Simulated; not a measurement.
# TiBr3 (ReO3 type): how the settings move a single-point run

Question: which choices in the input matter for TiBr3 (ReO3 type)?

Program: an electronic-structure code. Level of theory: reference: DFT PBEsol, scalar-relativistic, plane waves, PAW. These are calculated values, not measurements.

### 1 The system as given

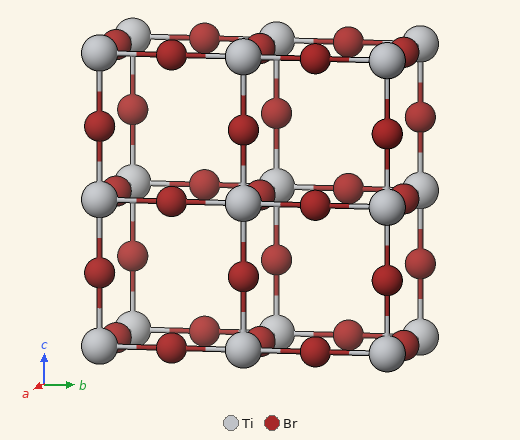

The starting structure, seen slightly off an axis (titanium light grey, bromine red). 1×2×2 cells are drawn. Atoms on the faces are drawn again on the opposite ones.

Coordinates:

```xyz
4
Lattice="5.0365 0.0000 0.0000 0.0000 5.0365 0.0000 0.0000 0.0000 5.0365" Properties=species:S:1:pos:R:3 pbc="T T T"
Ti    0.0000    0.0000    0.0000
Br    2.5183    0.0000    0.0000
Br    0.0000    0.0000    2.5183
Br    0.0000    2.5183    0.0000
```

### 2 The reference run

input.yaml reads:

```yaml
crystal:
  lattice:
    - [5.0365250566, 0.0, 0.0]
    - [0.0, 5.0365250566, 0.0]
    - [0.0, 0.0, 5.0365250566]
  atoms:
    - { symbol: Ti, position: [0.0, 0.0, 0.0], spin: 0.44 }
    - { symbol: Br, position: [0.5, 0.0, 0.0] }
    - { symbol: Br, position: [0.0, 0.0, 0.5] }
    - { symbol: Br, position: [0.0, 0.5, 0.0] }
basis:
  ecutwfc: 420
  ecutrho_ratio: 4
kpoints:
  mp_grid: { grid: [6, 6, 6] }
hamiltonian:
  xc: pbesol
scf:
  occupations: { method: gaussian, width: 0.05 }
output:
  forces: true
  stress: true
  eigenvalues: true
  populations: true
magnetization:
  spin_polarized: true
```

The run is started by

```
$ dft run input.yaml --threads 4 --pin off --max-ram 4096MiB --backend cpu --events-out ev --progress --plain --runs-dir out
```

Excerpt of the output:

```text
[...]
Basis set: ecut = 420 eV, 2517 PW (Γ), exchange–correlation on 72×72×72 points (8 copies of the dense FFT grid, shifted against one another)
[...]
Magnetic group: BNS 221.92 (UNI 1594), of the structure as read, at distance tolerance 5.0e-5 Å
k-points: 20 of 216
[...]
SCF iter   1: F=—  HF=-10687.394858 eV  |F-HF|=—  |Δ(HF+E_count)|=         —  Δρ=1.04e-2 (↑1.04e-2 ↓7.72e-3)  dr2=7.43e-1  dr2_m=9.73e-3  M=0.500 μB ∫|m|=0.523 μB  β_m=0.30  ethr=2.23e-3  ⟨swp⟩=1.0  Hψ=5757  notcnv=0
[...]
preconditioner: auto → Kerker (q_TF=auto, 2.177 Å⁻¹)  [metal: Δε(μ)=0.009 eV  Ē_g=7.442 eV  σ=0.050 eV  W_gap=0.10  n_scr=26 (ndim 8)  ℏωp=16.4 eV  f_vac=0.147  D(μ)=3.62/eV (n_scr^D=26)]
[...]
SCF iter   2: F=—  HF=-10687.461069 eV  |F-HF|=—  |Δ(HF+E_count)|=   6.62e-2  Δρ=7.53e-3 (↑7.53e-3 ↓5.95e-3)  dr2=4.81e-1  dr2_m=4.70e-3  M=0.500 μB ∫|m|=0.527 μB  β_m=0.65  ethr=2.23e-3  ⟨swp⟩=2.0  Hψ=1017  notcnv=0
[...]
SCF iter  10: F=—  HF=-10687.405507 eV  |F-HF|=—  |Δ(HF+E_count)|=   1.75e-6  Δρ=1.57e-6 (↑1.57e-6 ↓1.53e-6)  dr2=1.77e-8  dr2_m=3.80e-12  M=0.500 μB ∫|m|=0.542 μB  β_m=1.00  ethr=7.95e-10  ⟨swp⟩=2.4  Hψ=1397  notcnv=0  defer=16
SCF iter  11: F=-10687.405507 eV  HF=-10687.405507 eV  |F-HF|=1.03e-8  |Δ(HF+E_count)|=   8.78e-8  Δρ=1.50e-6 (↑1.50e-6 ↓1.27e-6)  dr2=1.64e-8  dr2_m=1.76e-11  M=0.500 μB ∫|m|=0.542 μB  ethr=5.36e-11  ⟨swp⟩=4.0  Hψ=3171  notcnv=0
[...]
SCF converged after 11 iterations
Magnetization: 0.5000 μB (16.7500 up, 16.2500 down)
[...]
Free energy (F): -10687.405507 eV
[...]
E sigma→0 (E₀):  -10687.403233 eV
[...]
Fermi energy:    3.960270 eV
[...]
  P = ⅓ Tr σ = -0.0003 GPa (-0.003 kbar)
[...]
```

Run time: 5.5 s. Hardware: 4 threads of Arm Neoverse N1, shared host; peak memory 0.52 GiB.

### 3 Changing settings: n_extra_bands 32

input.yaml, as its differences from that of step 2:

```diff
@@ -6,3 +6,3 @@
   atoms:
-    - { symbol: Ti, position: [0.0, 0.0, 0.0], spin: 0.44 }
+    - { symbol: Ti, position: [0.0, 0.0, 0.0], spin: 1.0 }
     - { symbol: Br, position: [0.5, 0.0, 0.0] }
@@ -19,2 +19,3 @@
   occupations: { method: gaussian, width: 0.05 }
+  n_extra_bands: 32
 output:
@@ -22,4 +23,6 @@
   stress: true
-  eigenvalues: true
-  populations: true
+  write_density: true
+  write_potential: true
+  elf: true
+  volumetric_format: npy
 magnetization:
```

The run is started by

```
$ dft run input.yaml --threads 4 --pin off --max-ram 4096MiB --backend cpu --events-out ev --progress --plain --runs-dir out
```

Standard output, cut to the lines that bear on the results:

```text
Warning: RAYON_NUM_THREADS=4 ignored (pool sized by the plan → 4); use --threads N
scf.n_extra_bands = 32 over 17 filled bands (N_el = 33.0): the run solves 49 bands
[...]
Pseudopotentials: kind: paw
Pseudopotential: Ti, paw, valence charge 12, recommended cutoff 420 eV (normal), Ti.paw
Pseudopotential: Br, paw, valence charge 7, recommended cutoff 420 eV (normal), Br.paw
Functional definition: PBEsol
[...]
Crystal: 4 atoms, lattice volume = 127.759 Å³
Basis set: ecut = 420 eV, 2517 PW (Γ), exchange–correlation on 72×72×72 points (8 copies of the dense FFT grid, shifted against one another)
Bands: 49, of which v1, the nominal top of the filled ones, is band 17 counted from 1 (16 counted from 0)
Symmetry: 48 space group operations
Space group: Pm-3m (ITA 221), of the structure as read, at distance tolerance 5.0e-5 Å
Magnetic group: BNS 221.92 (UNI 1594), of the structure as read, at distance tolerance 5.0e-5 Å
k-points: 20 of 216
[...]
Starting moments: Σ|m| = 1 μB on 1 of 4 sites
[...]
SCF iter   1: F=—  HF=-10687.479792 eV  |F-HF|=—  |Δ(HF+E_count)|=         —  Δρ=1.52e-2 (↑9.95e-3 ↓1.52e-2)  dr2=6.67e-1  dr2_m=1.13e-1  M=0.501 μB ∫|m|=0.566 μB  β_m=0.30  ethr=2.00e-3  ⟨swp⟩=3.8  Hψ=13180  notcnv=0
[...]
spin=Collinear: Kerker preconditioning applied to the charge; magnetization (m = ρ↑ − ρ↓) channel mixes plain (no charge-response kernel on spin).
[...]
SCF iter  11: F=-10687.405507 eV  HF=-10687.405507 eV  |F-HF|=1.49e-8  |Δ(HF+E_count)|=   2.27e-7  Δρ=1.85e-6 (↑1.85e-6 ↓1.60e-6)  dr2=2.62e-8  dr2_m=2.65e-11  M=0.500 μB ∫|m|=0.542 μB  ethr=1.38e-10  ⟨swp⟩=14.9  Hψ=16399  notcnv=0
[...]
WARN: The input density's exchange-correlation potential varies sharply where the density is thin. Do not read a vacuum level from v_tot or v_xc, or from such a field of the output density. On a cell that repeats whose density bears no net charge and no dipole along the vacuum's axis use [...]
SCF converged after 11 iterations
Magnetization: 0.5000 μB (16.7500 up, 16.2500 down)
Absolute magnetization: 0.5422 μB (∫|ρ↑−ρ↓|, with the PAW one-centre terms)
Spin contamination: 0.0035 ħ² per cell (⟨S²⟩ above its minimum at these occupations)
Per-site moments (μB) at R_I (Å): [(0.40211274832300736, 1.0387832929237502), (-0.005821419545238602, 1.0387832929237502), (-0.0058214195452386715, 1.0387832929237502), (-0.005821419545238614, 1.0387832929237502)]
Free energy (F): -10687.405507 eV
[...]
E sigma→0 (E₀):  -10687.403233 eV
Entropy (-TS):   -0.004547 eV (-1.137 meV/atom)
Fermi energy:    3.960290 eV
[...]
--- Forces (eV/Å), atoms counted from 1 ---
  atom   1  Ti    -0.00000000    -0.00000000    -0.00000000
  atom   2  Br     0.00000000    -0.00000000    -0.00000000
  atom   3  Br     0.00000000    -0.00000000     0.00000000
  atom   4  Br     0.00000000     0.00000000    -0.00000000
[...]
--- Stress (GPa, compression-positive) ---
       -0.000316       0.000000       0.000000
       -0.000000      -0.000316       0.000000
        0.000000       0.000000      -0.000316
  P = ⅓ Tr σ = -0.0003 GPa (-0.003 kbar)
--- Band table (eV; the first three rows and the last of 40) ---
[...]
```

Wall time 11 s (4 threads of Arm Neoverse N1, shared host); peak memory 0.61 GiB.

With the changed band count the energy agrees within 0.5 meV/atom.

### 4 Changing settings: dr2_threshold 1.0e-05, accuracy high

input.yaml, as its differences from that of step 2:

```diff
@@ -6,3 +6,3 @@
   atoms:
-    - { symbol: Ti, position: [0.0, 0.0, 0.0], spin: 0.44 }
+    - { symbol: Ti, position: [0.0, 0.0, 0.0], spin: 1.0 }
     - { symbol: Br, position: [0.5, 0.0, 0.0] }
@@ -19,2 +19,3 @@
   occupations: { method: gaussian, width: 0.05 }
+  convergence: { dr2_threshold: 1.0e-05 }
 output:
@@ -22,5 +23,4 @@
   stress: true
-  eigenvalues: true
-  populations: true
 magnetization:
   spin_polarized: true
+accuracy: high
```

The run is started by

```
$ dft run input.yaml --threads 4 --pin off --max-ram 4096MiB --backend cpu --events-out ev --progress --plain --runs-dir out
```

Standard output, cut to the lines that bear on the results:

```text
Warning: scf.convergence.dr2_threshold = 1e-5 eV is looser than this run's default, which is 1e-7 eV or tighter. The error in the forces grows as the threshold's square root, so leave the key out unless less accurate forces are enough
Warning: output.stress: scf.convergence.dr2_threshold = 1e-5 eV is looser than the 4e-10 eV advised for a printed stress (1e-10 eV for each atom of the cell: 4). What an SCF threshold leaves in a stress goes as its square root, and in the free energy as the threshold itself, and one [...]
Warning: RAYON_NUM_THREADS=4 ignored (pool sized by the plan → 4); use --threads N
[...]
[... 4 set-up lines as earlier in the session ...]
[...]
Crystal: 4 atoms, lattice volume = 127.759 Å³
Basis set: ecut = 420 eV, 2517 PW (Γ), exchange–correlation on 80×80×80 points (8 copies of the dense FFT grid, shifted against one another)
Bands: 21, of which v1, the nominal top of the filled ones, is band 17 counted from 1 (16 counted from 0)
[...]
SCF converged after 11 iterations
an eigenvalue changed by more than its tolerance at an iteration that met the thresholds in force, so the SCF went on 1 time: the last check found none over its tolerance
Magnetization: 0.5000 μB (16.7500 up, 16.2500 down)
Absolute magnetization: 0.5422 μB (∫|ρ↑−ρ↓|, with the PAW one-centre terms)
Spin contamination: 0.0035 ħ² per cell (⟨S²⟩ above its minimum at these occupations)
Per-site moments (μB) at R_I (Å): [(0.40211451327335795, 1.0387832929237502), (-0.00582168961796157, 1.0387832929237502), (-0.005821689617961508, 1.0387832929237502), (-0.005821689617961579, 1.0387832929237502)]
Free energy (F): -10687.405507 eV
[...]
E sigma→0 (E₀):  -10687.403233 eV
Entropy (-TS):   -0.004547 eV (-1.137 meV/atom)
Fermi energy:    3.960245 eV
[...]
--- Forces (eV/Å), atoms counted from 1 ---
  atom   1  Ti    -0.00000000     0.00000000    -0.00000000
  atom   2  Br    -0.00000000    -0.00000000     0.00000000
  atom   3  Br     0.00000000     0.00000000    -0.00000000
  atom   4  Br     0.00000000     0.00000000     0.00000000
[...]
--- Stress (GPa, compression-positive) ---
       -0.000357       0.000000       0.000000
        0.000000      -0.000357       0.000000
        0.000000       0.000000      -0.000357
  P = ⅓ Tr σ = -0.0004 GPa (-0.004 kbar)
```

Run time: 6.7 s. Hardware: 4 threads of Arm Neoverse N1, shared host; peak memory 0.55 GiB.

The changed input (convergence setting and accuracy level) leaves the energy the same to the digits printed.

### 5 Variant: preconditioner none, scf.algorithm direct_min

input.yaml, as its differences from that of step 2:

```diff
@@ -6,3 +6,3 @@
   atoms:
-    - { symbol: Ti, position: [0.0, 0.0, 0.0], spin: 0.44 }
+    - { symbol: Ti, position: [0.0, 0.0, 0.0], spin: 1.0 }
     - { symbol: Br, position: [0.5, 0.0, 0.0] }
@@ -19,2 +19,4 @@
   occupations: { method: gaussian, width: 0.05 }
+  mixing: { preconditioner: none }
+  algorithm: direct_min
 output:
@@ -22,4 +24,2 @@
   stress: true
-  eigenvalues: true
-  populations: true
 magnetization:
```

The run is started by

```
$ dft run input.yaml --threads 4 --pin off --max-ram 4096MiB --backend cpu --events-out ev --progress --plain --runs-dir out
```

Standard output, cut to the lines that bear on the results:

```text
Warning: RAYON_NUM_THREADS=4 ignored (pool sized by the plan → 4); use --threads N
[...]
[... 4 set-up lines as earlier in the session ...]
[...]
Crystal: 4 atoms, lattice volume = 127.759 Å³
Basis set: ecut = 420 eV, 2517 PW (Γ), exchange–correlation on 72×72×72 points (8 copies of the dense FFT grid, shifted against one another)
Bands: 21, of which v1, the nominal top of the filled ones, is band 17 counted from 1 (16 counted from 0)
[... 2 set-up lines as earlier in the session ...]
Magnetic group: BNS 221.92 (UNI 1594), of the structure as read, at distance tolerance 5.0e-5 Å
k-points: 20 of 216
[...]
Starting moments: Σ|m| = 1 μB on 1 of 4 sites
[...]
Free energy (F): -10687.405507 eV
[...]
E sigma→0 (E₀):  -10687.403233 eV
Entropy (-TS):   -0.004547 eV (-1.137 meV/atom)
Fermi energy:    3.960220 eV
[...]
--- Forces (eV/Å), atoms counted from 1 ---
  atom   1  Ti     0.00000000    -0.00000000     0.00000000
  atom   2  Br    -0.00000000    -0.00000000     0.00000000
  atom   3  Br     0.00000000     0.00000000    -0.00000000
  atom   4  Br     0.00000000    -0.00000000    -0.00000000
[...]
--- Stress (GPa, compression-positive) ---
       -0.000437       0.000000       0.000000
       -0.000000      -0.000437       0.000000
        0.000000       0.000000      -0.000437
  P = ⅓ Tr σ = -0.0004 GPa (-0.004 kbar)
--- Band table (eV; the first three rows and the last of 40) ---
  k-point 0 ↑: bands = ["-54.3328", "-30.7016", "-30.7016", "-30.7016", "-12.2728", "-11.3747", "-11.3747", "-1.2206", "-1.2206", "-1.2206", "1.3101", "1.3101", "1.3101", "1.6887", "1.6887", "1.6887", "3.1488", "3.1488", "3.1488", "4.1335", "4.1335", "7.4604", "7.7513", "10.4906", "10.4906"]
[...]
```

Wall time 21 s (4 threads of Arm Neoverse N1, shared host); peak memory 0.62 GiB.

The changed mixing and solver doesn't alter the result here (within 0.5 meV/atom).

### 6 Comparison

```csv
run,ending,energy change,pressure (GPa),gap (eV),abs. moment (μB),force (eV/Å),cycles,time
reference,converged,0,0.0,0.00,0.54,0.00,11,5.5 s (other work)
1: n_extra_bands 32,converged,0.0 meV/atom,0.0,0.00,0.54,0.00,11,11 s
"2: dr2_threshold 1.0e-05, accuracy high",converged,0.0 meV/atom,0.0,0.00,0.54,0.00,11,6.7 s
"3: preconditioner none, scf.algorithm direct_min",converged,0.0 meV/atom,0.0,0.00,0.54,0.00,9,21 s
```

Times don't compare one to one where runs were asked for different outputs or read a saved state (see the inputs); cycles count all SCF loops of a run, searches for a lower state included, where those made up much of it.

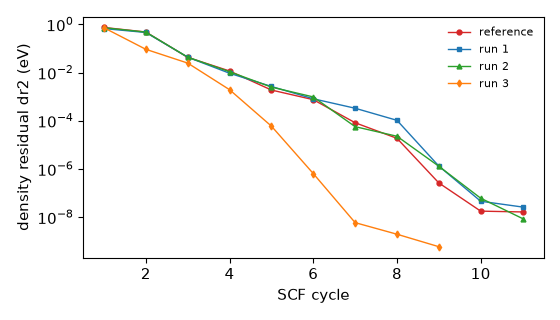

Residual by cycle in the longest SCF loop of each run; runs are numbered as in the table.

What this shows: Among the runs that keep the physical model, none moves the energy noticeably.
